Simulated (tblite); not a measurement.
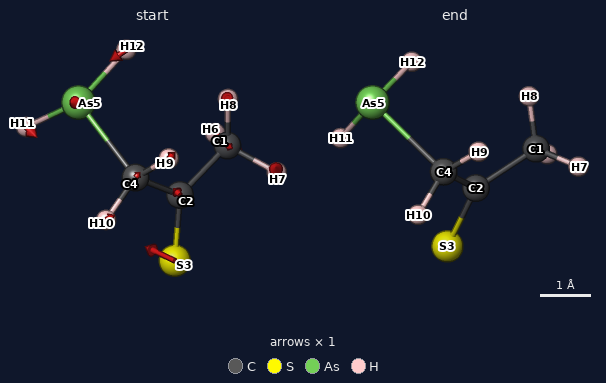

The structure of C$_{3}$H$_{7}$AsS before (left) and after (right) a relaxation, at one scale. The red arrows give the displacements, at their true length.

The picture is a ball-and-stick view, seen at a tilt.

Method: tblite, GFN2-xTB geometry optimisation, gas phase. 

Question: Describe what moved and what it gained.

Answer: S3 moves most after the best rigid fit: 0.92 Å. Largest moves by element: S 0.92 Å, H 0.73 Å, As 0.35 Å, C 0.25 Å. Some distances before and after: C2–S3 1.424 → 1.631 Å, As5–H11 1.573 → 1.495 Å, As5–H12 1.564 → 1.502 Å, C1–H7 1.135 → 1.092 Å. Bond angles that change, for instance: H11–As5–H12 111.0° → 89.4°, C4–As5–H11 110.2° → 94.3°, C4–As5–H12 106.1° → 95.3°. Among other motions, groups turn about C1–C2 by about 50°, C2–C4 by about 25°. The energy falls by 53.4 kcal/mol in 108 geometry steps.

Timing: the GFN2-xTB geometry optimisation behind this (12 atoms in its input) took 0.54 s of wall time on one thread of Arm Neoverse V1, with a peak memory of 0.18 GiB. The host was shared with other jobs, which can slow a run.
